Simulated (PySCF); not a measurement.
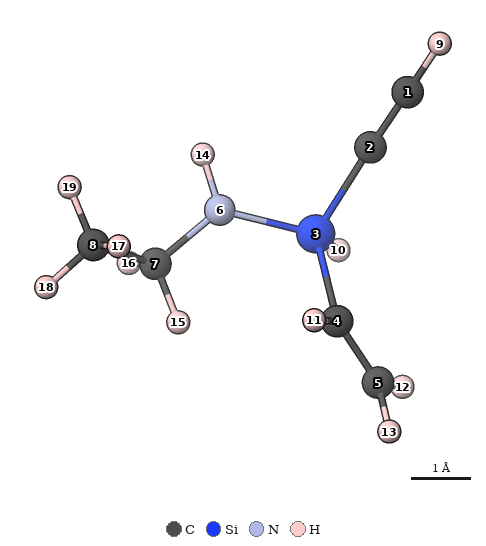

The structure (ball-and-stick view, seen at a tilt; atoms are numbered from 1 in the order of the input).

**C$_{6}$H$_{11}$NSi: NMR shielding calculation**

- system: C$_{6}$H$_{11}$NSi
- method: GIAO PBE0/pcSseg-1 NMR shielding, non-relativistic, gas phase (PySCF 2.14.0)

The geometry comes from this level: GFN2-xTB. Figures and captions count atoms from 1; the log counts them from 0 in places.

The input:
```
{"job": {"xc": "PBE0", "basis": "pcSseg-1", "kind": "nmr", "pop": false}, "charge": 0, "multiplicity": 1}
C     -1.781603     2.965214    -1.338304
C     -1.468305     2.034940    -0.645784
Si    -1.036406     0.585462     0.427086
C     -1.405075    -1.038764    -0.457787
C     -2.380929    -1.871281    -0.135821
N      0.671673     0.678319     0.595595
C      1.505558    -0.360280     1.150476
C      2.848463    -0.428181     0.429977
H     -2.046877     3.781948    -1.947097
H     -1.826718     0.670196     1.671630
H     -0.766132    -1.296629    -1.294745
H     -3.051106    -1.668723     0.684759
H     -2.564437    -2.792606    -0.669354
H      1.101512     1.587891     0.670472
H      0.976292    -1.309033     1.036434
H      1.677654    -0.201285     2.225775
H      2.691813    -0.598327    -0.632194
H      3.453788    -1.236821     0.831880
H      3.391031     0.507211     0.552569
```

The first line tells a small driver script what to run in PySCF; the rest is the geometry in Å.

Command:
```bash
OMP_NUM_THREADS=1 python <driver script> task.json out
```

Output:
```
coarse grid: 16024 points
cycle   1  E = -578.7909261050  dE =  7.687e-01  |g| = 5.694e-01  |ddm| = 3.921e+00
cycle   2  E = -578.7653303171  dE =  2.560e-02  |g| = 6.620e-01  |ddm| = 1.214e+00
cycle   3  E = -578.8676139749  dE = -1.023e-01  |g| = 1.387e-01  |ddm| = 7.167e-01
cycle   4  E = -578.8716790443  dE = -4.065e-03  |g| = 5.267e-02  |ddm| = 1.344e-01
cycle   5  E = -578.8722808123  dE = -6.018e-04  |g| = 2.182e-02  |ddm| = 4.916e-02
cycle   6  E = -578.8723925623  dE = -1.117e-04  |g| = 3.868e-03  |ddm| = 1.959e-02
cycle   7  E = -578.8723958050  dE = -3.243e-06  |g| = 1.134e-03  |ddm| = 3.862e-03
final grid: 149264 points
cycle   8  E = -578.9196347086  dE = -3.376e-05  |g| = 8.726e-03  |ddm| = 2.874e-02
cycle   9  E = -578.9196278401  dE =  6.869e-06  |g| = 1.030e-02  |ddm| = 1.656e-02
cycle  10  E = -578.9196538080  dE = -2.597e-05  |g| = 1.078e-03  |ddm| = 9.200e-03
cycle  11  E = -578.9196540631  dE = -2.551e-07  |g| = 2.936e-04  |ddm| = 1.105e-03
cycle  12  E = -578.9196540813  dE = -1.818e-08  |g| = 9.799e-05  |ddm| = 2.789e-04
cycle  13  E = -578.9196540832  dE = -1.907e-09  |g| = 4.792e-05  |ddm| = 1.006e-04
cycle  14  E = -578.9196540837  dE = -5.173e-10  |g| = 1.358e-05  |ddm| = 3.903e-05
```

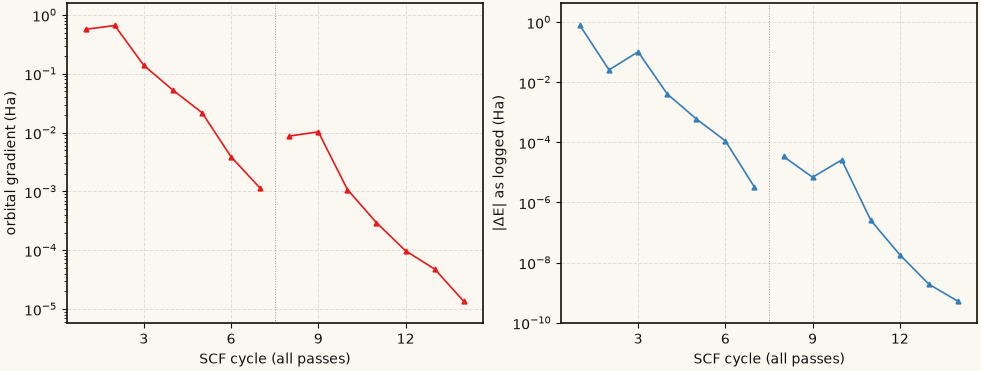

Convergence of the self-consistent field: orbital gradient and size of the energy change against the SCF cycle. The dotted line marks the change from a coarse to the final integration grid. The first 7 cycles use a coarse grid, the final grid takes over at cycle 8, and the field converges after 14 cycles in all.

```
converged SCF energy = -578.9196540837

GIAO shielding tensors (ppm)
atom      isotropic    diamagn.    paramagn.     s11        s22        s33       span
  0 C       86.517     261.353    -174.836      2.172      7.723    249.655    247.484
  1 C       96.299     260.423    -164.124     -3.681      2.800    289.779    293.460
  2 Si     395.191     882.005    -486.814    351.119    397.930    436.525     85.406
  3 C       41.814     262.856    -221.042    -73.678     33.234    165.886    239.563
  4 C       41.251     252.338    -211.087    -90.576     46.004    168.324    258.900
  5 N      223.682     325.262    -101.581    189.639    231.889    249.518     59.879
  6 C      146.802     243.024     -96.222    125.321    145.608    169.477     44.156
  7 C      164.235     246.334     -82.099    145.952    159.996    186.757     40.805
  8 H       29.904      33.561      -3.657     24.823     24.867     40.022     15.199
  9 H       26.489      29.403      -2.914     23.720     24.261     31.485      7.765
 10 H       25.246      34.283      -9.036     22.044     25.387     28.307      6.263
 11 H       25.366      30.109      -4.743     21.284     25.066     29.747      8.463
 12 H       25.133      28.752      -3.619     21.521     24.801     29.077      7.556
 13 H       31.550      34.748      -3.199     22.859     31.800     39.990     17.131
 14 H       29.130      31.895      -2.765     23.899     30.648     32.843      8.945
 15 H       28.590      29.053      -0.462     22.542     28.045     35.185     12.643
 16 H       30.454      30.510      -0.056     26.762     29.250     35.350      8.588
 17 H       30.597      27.693       2.903     26.323     27.480     37.987     11.663
 18 H       30.626      29.035       1.590     26.942     28.929     36.007      9.065
```

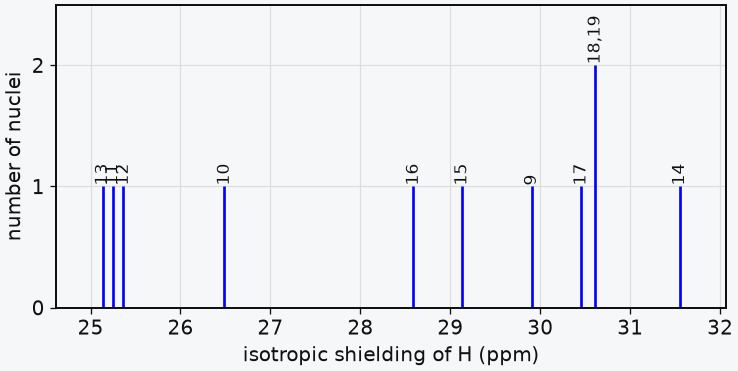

Isotropic shieldings of the hydrogen nuclei in this fixed geometry, labelled by atom number; shielding grows to the right, so chemical shift grows to the left. The least shielded is H13 (25.1 ppm), the most shielded H14 (31.5 ppm).

Summary:

```json
{"quantity": "outcome", "value": "converged"}
{"quantity": "total energy", "value": "−578.919654 hartree"}
{"quantity": "HOMO", "value": "−6.71 eV"}
{"quantity": "LUMO", "value": "−0.53 eV"}
{"quantity": "dipole moment", "value": "0.76 D"}
{"quantity": "isotropic shielding, C", "value": "41.3 to 164.2 ppm"}
{"quantity": "isotropic shielding, Si", "value": "395.2 ppm"}
{"quantity": "isotropic shielding, N", "value": "223.7 ppm"}
{"quantity": "isotropic shielding, H", "value": "25.1 to 31.5 ppm"}
{"quantity": "hardware", "value": "1 CPU thread, shared host"}
{"quantity": "wall time", "value": "23 s"}
{"quantity": "peak memory", "value": "0.91 GiB"}
```

Hardware used: one thread of Arm Neoverse V2. The machine was shared with other jobs.
